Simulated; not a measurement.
## One crystal, many levels of theory: GaP (zincblende (110) film, 5 layers)

What gap does each level of theory give for GaP (zincblende (110) film, 5 layers), and in what time?

Method: density functionals, hybrids and G0W0, plane waves, PAW.

### 1. The structure

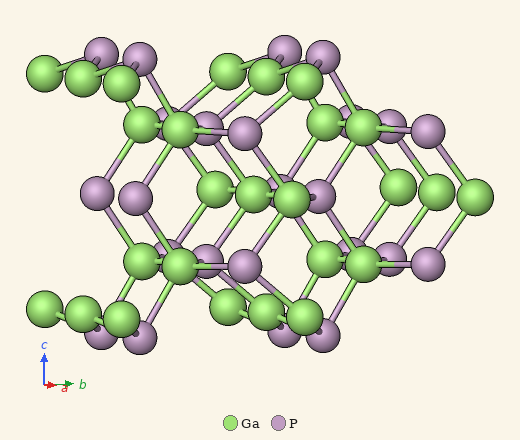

The cell as given, from the side, with the c axis up (gallium green, phosphorus pink). 2×2×1 cells are drawn. Some periodic images of atoms are drawn too.

The cell holds 10 atoms: 5 Ga and 5 P. Its edges and angles: a = 3.854 Å, b = 5.450 Å, c = 39.100 Å, α = 90.0°, β = 90.0°, γ = 90.0°. It derives from GaP. Vacuum lies along c.

The structure was relaxed with LDA (ions only). The runs that relaxed it are not among those shown. The default PAW set here is soft_2. Its files were made with PBE. The Coulomb interaction is cut off across the vacuum.

### 2. LDA on the 6×4×1 mesh

Levels along a band path and on the mesh show where this functional puts the band edges.

This step: DFT, LDA, plane waves, PAW.

Contents of input.yaml:

```yaml
crystal:
  lattice:
    - [3.8540855109, 0.0, 0.0]
    - [0.0, 5.4505, 0.0]
    - [0.0, 0.0, 39.1]
  atoms:
    - { symbol: Ga, position: [0.0, 0.0531789809, 0.414009429] }
    - { symbol: P, position: [0.5, 0.2578852108, 0.3983916418] }
    - { symbol: Ga, position: [0.5, 0.478742144, 0.4500694113] }
    - { symbol: P, position: [0.0, 0.7262558096, 0.4515372254] }
    - { symbol: Ga, position: [0.0, -0.0166443254, 0.5] }
    - { symbol: P, position: [0.5, 0.2345200346, 0.5] }
    - { symbol: Ga, position: [0.5, 0.478742144, 0.5499305887] }
    - { symbol: P, position: [0.0, 0.7262558096, 0.5484627746] }
    - { symbol: Ga, position: [0.0, 0.0531789809, 0.585990571] }
    - { symbol: P, position: [0.5, 0.2578852108, 0.6016083582] }
  periodic: [true, true, false]
kpoints:
  mp_grid: { grid: [6, 4, 1] }
  band_path:
    path: [[0, 0, 0], [0.5, 0, 0], [0.5, 0.5, 0], [0, 0.5, 0], [0, 0, 0]]
    npoints: 6
hamiltonian:
  xc: lda
scf:
  occupations: { method: fermi_dirac, width: 0.02 }
  n_extra_bands: 7
output:
  eigenvalues: true
  write_density: true
  write_potential: true
  elf: true
  volumetric_format: npy
```

Started as:

```sh
$ dft run input.yaml --threads 3 --pin off --max-ram 64512MiB --backend cuda --events-out ev --progress --plain --runs-dir out --devices 1 --max-vram 24GiB  # rebuilt from the run's record
```

Numbers of over 12 decimals in the logs are rounded to 6 here.

The program printed:

```text
scf.n_extra_bands = 7 over 45 filled bands (N_el = 90.0): the run solves 52 bands
GPUs: using 1 of 1 available (devices: 1).
Engine: dft, x86_64-unknown-linux-gnu
Pseudopotentials: kind: paw
Pseudopotential: Ga, paw, valence charge 13, recommended cutoff 420 eV (normal), Ga.paw
Pseudopotential: P, paw, valence charge 5, recommended cutoff 420 eV (normal), P.paw
Functional definition: SPW92
  exchange = slater_x
  correlation = pw_c
device memory: the entry about to start is reckoned to put 6.7 GiB on a device that reports 56.7 GiB free (of which the cap on the GPU budget leaves the run 24.0 GiB)
GPU FFT provider: cuFFT
GPU libraries: cuBLAS 13.8.2, cuFFT 12.4.0, cuSOLVER 12.3.4
Crystal: 10 atoms, lattice volume = 821.362 Å³
Basis set: ecut = 420 eV, 16081 PW (Γ)
Bands: 52, of which v1, the nominal top of the filled ones, is band 45 counted from 1 (44 counted from 0)
Symmetry: 4 space group operations
Space group: Pmm2 (ITA 25), of the structure as read, at distance tolerance 9.4e-5 Å
k-points: 12 of 24 (time reversal used)
Non-local potential: Ga, projectors of the file, l = 0: 2, l = 1: 2, l = 2: 3, l = 3: 1
Non-local potential: P, projectors of the file, l = 0: 2, l = 1: 2, l = 2: 2
PAW form: soft (Blöchl's): semilocal exchange-correlation on the pseudo side does not see the compensation charge
PAW frozen core: Ga, regenerated for the run's functional, and the local potential with it (the file was generated under x = pbe(κ = 0.804, μ = 0.219515), c = pbe(β = 0.066725))
PAW frozen core: P, regenerated for the run's functional, and the local potential with it (the file was generated under x = pbe(κ = 0.804, μ = 0.219515), c = pbe(β = 0.066725))
PAW one-centre angular grid: Ga, 590 points (default); XC on 64 Gauss nodes
PAW one-centre angular grid: P, 110 points (default); XC on 64 Gauss nodes
Initial density: superposition of atomic densities (neutral atoms: chi_scale 0, normalization atom), corrected by the library's trained network
Initial wavefunctions: pseudopotential atomic-orbital guess
GPU buffer pool allocated for 291600 grid points (all kernels)
GPU transforms: local potential and band sums: pruned to the plane-wave sphere, on 25×40×270
Functional: x = slater, c = lda
SCF iter   1: F=—  HF=-22166.198017 eV  |F-HF|=—  |Δ(HF+E_count)|=         —  Δρ=3.13e-3  dr2=8.12e-2  ethr=1.77e-3  ⟨swp⟩=13.2  Hψ=3724  notcnv=0  defer=1
preconditioner: auto → Resta (q_TF=auto, 1.887 Å⁻¹)  ε∞=1.9  [insulator: Δε(μ)=0.810 eV  Ē_g=13.114 eV  σ=0.020 eV  W_gap=1.00  n_scr=82 (ndim 8)  ℏωp=12.3 eV  f_vac=0.718  D(μ)=0.00/eV (n_scr^D=0)  ε∞_Penn≈1.9  vacuum switching on, ρ_ref=1.2e-2 e/Å³]
SCF iter   2: F=—  HF=-22166.176932 eV  |F-HF|=—  |Δ(HF+E_count)|=   2.11e-2  Δρ=1.44e-3  dr2=2.32e-2  ethr=9.03e-5  ⟨swp⟩=4.2  Hψ=1336  notcnv=0  defer=21
SCF iter   3: F=—  HF=-22166.176088 eV  |F-HF|=—  |Δ(HF+E_count)|=   8.44e-4  Δρ=7.06e-4  dr2=1.69e-2  ethr=2.58e-5  ⟨swp⟩=4.2  Hψ=1254  notcnv=0  defer=21
SCF iter   4: F=—  HF=-22166.173846 eV  |F-HF|=—  |Δ(HF+E_count)|=   2.24e-3  Δρ=2.54e-4  dr2=3.64e-4  ethr=1.88e-5  ⟨swp⟩=3.2  Hψ=858  notcnv=0  defer=21
SCF iter   5: F=—  HF=-22166.173710 eV  |F-HF|=—  |Δ(HF+E_count)|=   1.36e-4  Δρ=5.32e-5  dr2=2.34e-5  ethr=4.04e-7  ⟨swp⟩=3.6  Hψ=1608  notcnv=0  defer=21
SCF iter   6: F=—  HF=-22166.173918 eV  |F-HF|=—  |Δ(HF+E_count)|=   2.07e-4  Δρ=1.85e-5  dr2=3.15e-6  ethr=2.60e-8  ⟨swp⟩=2.7  Hψ=1382  notcnv=0  defer=21
SCF iter   7: F=—  HF=-22166.173918 eV  |F-HF|=—  |Δ(HF+E_count)|=   5.17e-8  Δρ=4.63e-6  dr2=3.40e-7  ethr=3.50e-9  ⟨swp⟩=2.7  Hψ=1430  notcnv=0  defer=21
SCF iter   8: F=-22166.173918 eV  HF=-22166.173918 eV  |F-HF|=1.38e-10  |Δ(HF+E_count)|=  5.09e-11  Δρ=1.68e-6  dr2=2.74e-8  ethr=1.11e-10  ⟨swp⟩=13.3  Hψ=2254  notcnv=0
SCF 1 converged in 8 iterations: F = -22166.173918 eV  dr2 = 2.74e-8
[...]
device memory: the entry about to start is reckoned to put 8.2 GiB on a device that reports 56.5 GiB free (of which the cap on the GPU budget leaves the run 23.9 GiB)
NSCF: frozen V_eff on 25 k-points, pencils in batches of 32, up to order 232
WARN: The output density's exchange-correlation potential varies sharply where the density is thin. Do not read a vacuum level from v_tot or v_xc, or from such a field of the output density. On a cell that repeats whose density bears no net charge and no dipole along the vacuum's axis use v_es (v_loc + v_h of the components); under efield.dipole_correction with no amplitude use v_es + v_field, which holds any externa [...]
SCF converged after 8 iterations
Free energy (F): -22166.173918 eV
Harris-Foulkes:  -22166.173918 eV  (|F-HF|=1.38e-10)
Internal energy: -22166.173918 eV  (E = F + TS)
E sigma→0 (E₀):  -22166.173918 eV
Fermi energy:    -5.117028 eV
--- Per-component energies (eV) ---
  E_band       = -1423.627238
  E_kinetic    = 929.888729
  E_local      = -248005.023384  (includes V_loc(G=0)·N_el)
  E_nonlocal   = 2308.512245
  E_hartree    = 123022.077539
  E_xc         = -648.205355
  E_vxc        = -594.974669  (∫ρ·V_xc dr)
  E_paw        = -12261.738358  (= ΣΔE_a)
  E_vpaw       = -2106.212965  (= ΣTr[D̂ρ^β])
  E_aug_tail   = -0.000581  (compensation charges beyond the density's cutoff)
  E_ewald      = 112479.086090
  E_core_change = 9.229157  (= ΣΔE_core)
  E_smearing   = -0.000000  (= −TS)
  E_closure    = -0.000000  (closes the sum)
  Σ components = -22166.173918   (vs F -22166.173918, Δ=0.00e0)
--- Band table (eV; the first three rows and the last of 12) ---
[... rows of the band table ...]
```

Run time: 5.8 s. Hardware: 1 × NVIDIA H100 80GB HBM3 (shared by 3 runs) with 3 threads of AMD EPYC 7R13 (Zen 3), shared host; peak memory 1.3 GiB; 7.5 s of CPU time.

Numbers from this step:

```yaml
filled_bands: 45
gap: 0.8838 eV
valence_top_at: Γ
conduction_bottom_at: X
least_direct_gap: 1.487 eV
cell_height: 39.1 Å
thickness_between_outer_atoms: 7.946 Å
ionisation_potential_top_face: 5.559 eV
electron_affinity_top_face: 4.675 eV
```

Over mesh and path the gap is 0.884 eV, from k = Γ to k = (0.500, 0.000, 0.000). The least direct gap found is 1.487 eV, at k = (0.500, 0.000, 0.000). The program's warnings for this run: xc potential rough in thin density.

### 3. LDA+SOC on the 6×4×1 mesh

This run has two-component orbitals with spin-orbit coupling.

This step: DFT, LDA with spin-orbit coupling, plane waves, PAW.

Edit input.yaml of step 2 so:

```diff
@@ -20,4 +20,4 @@
   band_path:
-    path: [[0, 0, 0], [0.5, 0, 0], [0.5, 0.5, 0], [0, 0.5, 0], [0, 0, 0]]
-    npoints: 6
+    path: [[0.0, 0.0, 0.0], [0.5, 0.0, 0.0], [0.5, 0.5, 0.0], [0.0, 0.5, 0.0]]
+    npoints: 1
 hamiltonian:
@@ -26,8 +26,7 @@
   occupations: { method: fermi_dirac, width: 0.02 }
-  n_extra_bands: 7
+  n_extra_bands: 14
+magnetization:
+  noncollinear: true
+  spin_orbit: true
 output:
   eigenvalues: true
-  write_density: true
-  write_potential: true
-  elf: true
-  volumetric_format: npy
```

The program printed:

```text
[...]
GPUs: using 1 of 1 available (devices: 1).
[...]
non-collinear run that drives no moment, with spin-orbit: no starting moment large enough to seed its density (crystal.atoms[].spin), no starting occupations that ask for one, no magnetisation constraint and no magnetic field, so the semilocal B_xc is pinned to zero
[...]
GPU FFT provider: cuFFT
GPU libraries: cuBLAS 13.8.2, cuFFT 12.4.0, cuSOLVER 12.3.4
Crystal: 10 atoms, lattice volume = 821.362 Å³
Basis set: ecut = 420 eV, 16081 PW (Γ)
Bands: 104, of which v1, the nominal top of the filled ones, is band 90 counted from 1 (89 counted from 0)
Symmetry: 4 space group operations + 4 with time reversal
[...]
k-points: 12 of 24 (time reversal used)
Projection manifold: j_resolved (fully-relativistic pseudo-atomic orbitals)
[...]
GPU buffer pool allocated for 291600 grid points (all kernels)
[...]
Magnetization: |M| = 0.0000 μB,  M = (+0.0000, +0.0000, +0.0000) μB
Absolute magnetization: 0.0000 μB (∫|m|)
  site 0: m = (+0.0000, +0.0000, +0.0000) μB, |m| = 0.0000 μB  (R = 0.95 Å)
  site 1: m = (+0.0000, +0.0000, +0.0000) μB, |m| = 0.0000 μB  (R = 0.95 Å)
  site 2: m = (+0.0000, +0.0000, +0.0000) μB, |m| = 0.0000 μB  (R = 0.97 Å)
  site 3: m = (+0.0000, +0.0000, +0.0000) μB, |m| = 0.0000 μB  (R = 0.95 Å)
  site 4: m = (+0.0000, +0.0000, +0.0000) μB, |m| = 0.0000 μB  (R = 0.97 Å)
  site 5: m = (+0.0000, +0.0000, +0.0000) μB, |m| = 0.0000 μB  (R = 0.97 Å)
  site 6: m = (+0.0000, +0.0000, +0.0000) μB, |m| = 0.0000 μB  (R = 0.97 Å)
  site 7: m = (+0.0000, +0.0000, +0.0000) μB, |m| = 0.0000 μB  (R = 0.95 Å)
  site 8: m = (+0.0000, +0.0000, +0.0000) μB, |m| = 0.0000 μB  (R = 0.95 Å)
  site 9: m = (+0.0000, +0.0000, +0.0000) μB, |m| = 0.0000 μB  (R = 0.95 Å)
Free energy (F): -22166.557819 eV
[...]
Internal energy: -22166.557819 eV  (E = F + TS)
E sigma→0 (E₀):  -22166.557819 eV
Fermi energy:    -5.116401 eV
[...]
--- Band table (eV; the first three rows and the last of 12) ---
[... rows of the band table ...]
[key lines of the parts left out:]
SCF converged after 10 iterations
```

Wall time 7.3 s (1 × NVIDIA H100 80GB HBM3 (shared by 3 runs) with 3 threads); peak memory 1.4 GiB; 13 s of CPU time.

This step gave:

```
gap                             : 0.8820 eV
valence top at                  : Γ
conduction bottom at            : X
least direct gap                : 1.487 eV
cell height                     : 39.1 Å
thickness between outer atoms   : 7.946 Å
ionisation potential (top face) : 5.557 eV
electron affinity (top face)    : 4.675 eV
```

Over mesh and listed points the gap is 0.882 eV, from k = Γ to k = (0.500, 0.000, 0.000). The least direct gap found is 1.487 eV, at k = (0.500, 0.000, 0.000). LDA+SOC against LDA: 0.882 − 0.884 = −0.002 eV, with the same mesh, set of files (read in its fully relativistic form for the spin-orbit run) and cutoff, and both edges at the same k points. The spin-orbit run sees mesh and listed points alone, so its gap is an upper bound: the coupling can move an edge off these points, the more so as this crystal has no centre of inversion, and the change over the zone, its sign included where it is small, is not known.

### 4. HSE06 on the 6×4×1 mesh

HSE06 mixes in a quarter of exact exchange at short range.

This step: DFT, HSE06, plane waves, PAW.

Edit input.yaml of step 3 so:

```diff
@@ -23,10 +23,11 @@
 hamiltonian:
-  xc: lda
+  xc: hse06
 scf:
-  occupations: { method: fermi_dirac, width: 0.02 }
-  n_extra_bands: 14
-magnetization:
-  noncollinear: true
-  spin_orbit: true
+  occupations: { method: fixed }
+  n_extra_bands: 7
 output:
   eigenvalues: true
+  write_density: true
+  write_potential: true
+  elf: true
+  volumetric_format: npy
```

The program printed:

```text
[...]
GPUs: using 1 of 1 available (devices: 1).
[...]
davidson cushion auto → on  (no smearing: the cushion is to keep the highest requested band from converging to the state above it; pin scf.eigensolver.cushion to override)
[...]
GPU FFT provider: cuFFT
GPU libraries: cuBLAS 13.8.2, cuFFT 12.4.0, cuSOLVER 12.3.4
Crystal: 10 atoms, lattice volume = 821.362 Å³
Basis set: ecut = 420 eV, 16081 PW (Γ)
[...]
Free energy (F): -22700.738606 eV
Frozen-core exchange: fock
[...]
Internal energy: -22700.738606 eV  (E = F + TS)
E sigma→0 (E₀):  -22700.738606 eV
Fermi energy:    -5.871019 eV
[...]
--- Band table (eV; the first three rows and the last of 12) ---
[... rows of the band table ...]
  the weakly bound empty levels are not read free of the cell's end (exact_exchange)
```

It took 59 s on 1 × NVIDIA H100 80GB HBM3 (shared by 3 runs) with 3 threads; peak memory 2.4 GiB.

This step gave:

| Quantity | Value |
| --- | --- |
| gap | 1.611 eV |
| valence top at | Γ |
| conduction bottom at | X |
| least direct gap | 2.249 eV |
| ionisation potential (top face) | 5.871 eV |
| electron affinity (top face) | 4.260 eV |
| exact-exchange fraction | 0.25 |

Over mesh and listed points the gap is 1.611 eV, from k = Γ to k = (0.500, 0.000, 0.000). The least direct gap found is 2.249 eV, at k = (0.500, 0.000, 0.000). HSE06 against LDA: 1.611 − 0.884 = +0.727 eV, with the same mesh, files and cutoff, and both edges at the same k points. The program's warnings for this run: xc potential rough in thin density.

### 5. G0W0@LDA, 6×4×1 mesh, 866 empty bands, screening to 60 eV

G0W0 replaces the xc potential by a self-energy built once from the orbitals of the start. Levels are corrected in the window of bands that the input names, at points of the mesh.

This step: G0W0 on LDA, plane waves, PAW.

Edit input.yaml of step 4 so:

```diff
@@ -19,15 +19,12 @@
   mp_grid: { grid: [6, 4, 1] }
-  band_path:
-    path: [[0.0, 0.0, 0.0], [0.5, 0.0, 0.0], [0.5, 0.5, 0.0], [0.0, 0.5, 0.0]]
-    npoints: 1
 hamiltonian:
-  xc: hse06
+  xc: lda
 scf:
   occupations: { method: fixed }
-  n_extra_bands: 7
-output:
-  eigenvalues: true
-  write_density: true
-  write_potential: true
-  elf: true
-  volumetric_format: npy
+  convergence: { dr2_threshold: 1.0e-10 }
+gw:
+  n_empty_bands: 866
+  ecut_chi: 60.0
+  qp_bands: [v2, c2]
+  qp_kpoints: band_edges
+  screening: { model: contour_deformation }
```

The program printed:

```text
GPUs: using 1 of 1 available (devices: 1).
[...]
GPU FFT provider: cuFFT
GPU libraries: cuBLAS 13.8.2, cuFFT 12.4.0, cuSOLVER 12.3.4
Crystal: 10 atoms, lattice volume = 821.362 Å³
Basis set: ecut = 420 eV, 16081 PW (Γ)
Bands: 55, of which v1, the nominal top of the filled ones, is band 45 counted from 1 (44 counted from 0)
Symmetry: 4 space group operations
[...]
k-points: 12 of 24 (time reversal used)
[...]
1    47     -3.5116    -8.9634    -3.5711   -13.3225  0.7525    -2.7068    -2.7237  root
[...]
11    44     -6.2612   -15.7924     1.5996   -13.8736  0.7272    -6.5831    -6.5804  root
    11    45     -6.0083   -15.5142     1.6652   -13.5119  0.7182    -6.3485    -6.3453  root
    11    46     -4.2182    -7.9036    -3.4308   -12.0365  0.7568    -3.5036    -3.5162  root
    11    47     -3.0824    -7.5360    -3.7504   -11.9248  0.7321    -2.4279    -2.4440  root
[key lines of the parts left out:]
SCF converged after 11 iterations
Free energy (F): -22166.173918 eV
Fermi energy:    -5.558998 eV
```

Run time: 67 s. Hardware: 1 × NVIDIA H100 80GB HBM3 (shared by 3 runs) with 3 threads; peak memory 6.1 GiB; 2 min of CPU time.

This step gave:

* bands summed: 911
* plane waves in the screening matrix: 887
* G0W0 gap over the corrected points: 1.653 eV
* k of the valence top: 0, 0, 0
* k of the conduction bottom: -0.5, 0, 0
* starting gap on the mesh: 0.8838 eV
* Z at the valence top: 0.7471
* Z at the conduction bottom: 0.7611
* least direct G0W0 gap over the corrected points: 2.367 eV

Over 9 of 12 irreducible mesh points the G0W0 gap is 1.653 eV, from k = Γ to k = (-0.500, 0.000, 0.000). The LDA gap of this run on the mesh is 0.884 eV. The two states that bound the G0W0 gap lie that far apart at the start, so the correction of the gap is 1.653 − 0.884 = +0.769 eV.

### 6. The ladder

Each gap is the least one over the points named; times are wall times on shared hosts, not benchmarks. A G0W0 time includes the run's own self-consistent start. Runs with listed points see these and the mesh alone, so an edge that moves elsewhere is missed. Symmetry makes (0.500, 0.000, 0.000) and (-0.500, 0.000, 0.000) one point.

| level | mesh | files, cutoff | bands summed, screening | points | gap (eV) | valence top | conduction bottom | least direct gap (eV) | time |
| --- | --- | --- | --- | --- | --- | --- | --- | --- | --- |
| LDA | 6×4×1 | soft_2 PAW, 420 eV | - | mesh and path | 0.884 | Γ | (0.500, 0.000, 0.000) | 1.487 | 5.8 s |
| LDA+SOC | 6×4×1 | soft_2 PAW, 420 eV | - | mesh and listed points | 0.882 | Γ | (0.500, 0.000, 0.000) | 1.487 | 7.3 s |
| HSE06 | 6×4×1 | soft_2 PAW, 420 eV | - | mesh and listed points | 1.611 | Γ | (0.500, 0.000, 0.000) | 2.249 | 59 s |
| G0W0@LDA | 6×4×1 | soft_2 PAW, 420 eV | 911, 60 eV | 9 of 12 irreducible mesh points | 1.653 | Γ | (-0.500, 0.000, 0.000) | 2.367 | 67 s |

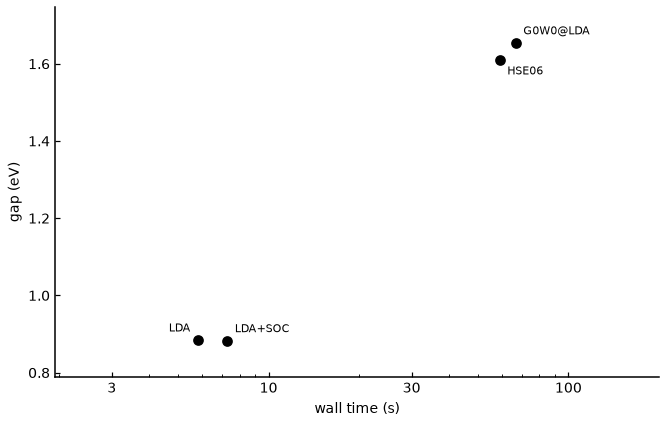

Gap against wall time for the runs shown as steps.

### 7. What came out

| Property | Result |
| --- | --- |
| LDA, over mesh and path | 0.884 eV |
| LDA+SOC, over mesh and listed points | 0.882 eV |
| HSE06, over mesh and listed points | 1.611 eV |
| G0W0@LDA, over 9 of 12 irreducible mesh points | 1.653 eV |
| known limits | finite bands, screening cutoff and k mesh; no spin-orbit coupling in G0W0; d shells not analysed |

In words: The rows run from 0.882 eV (LDA+SOC) to 1.653 eV (G0W0@LDA). They differ in the points over which the gap was sought as well as in level, so only pairs that share these are like for like. LDA+SOC against LDA: 0.882 − 0.884 = −0.002 eV, with the same mesh, set of files (read in its fully relativistic form for the spin-orbit run) and cutoff, and both edges at the same k points. The spin-orbit run sees mesh and listed points alone, so its gap is an upper bound: the coupling can move an edge off these points, the more so as this crystal has no centre of inversion, and the change over the zone, its sign included where it is small, is not known. HSE06 against LDA: 1.611 − 0.884 = +0.727 eV, with the same mesh, files and cutoff, and both edges at the same k points. G0W0@LDA moves the gap of its own start on the mesh by 1.653 − 0.884 = +0.769 eV, between the same two levels. Both edges that LDA shows over mesh and path lie at k points where levels were corrected. Levels at other points were not corrected, so a lower G0W0 gap elsewhere in the zone is not ruled out. What spin-orbit coupling does to the G0W0 levels was not computed, so no sum with the G0W0 gap is formed. For G0W0@LDA: no second run with other bands and screening cutoff is shown, so the distance to the basis limit is not known. The G0W0 runs are scalar-relativistic. One-shot GW is known to converge slowly in bands for compounds with shallow d shells. The cell holds Ga; the filling of the d shell and its place against the gap were not analysed here. No pair of G0W0 runs that differ in the mesh alone is shown (6×4×1 is a supercell whose nearest images lie 22 Å apart), so the error from the mesh is not known here. G0W0 is shown with one set of atomic data (soft_2 PAW), so the error from the files is not known here.

[Paths, hosts, dates, memory and timing lines, banners, echoed tables and standing remarks are left out of the program output.]

[Logs are printed without paths, hosts, clocks, repeated set-up lines and the standing remarks that a program may print on its own settings, such as how far it seeks lower states.]

[Runs of the session that timed out or met a known fault of the program may be left out.]

[Cells called generated may have been cut or substituted from an entry of the Crystallography Open Database or the Materials Project.]

[Hosts, paths, dates, database ids (printed as entryN), source tags and the programs' standing remarks are cut or masked in the printed files.]
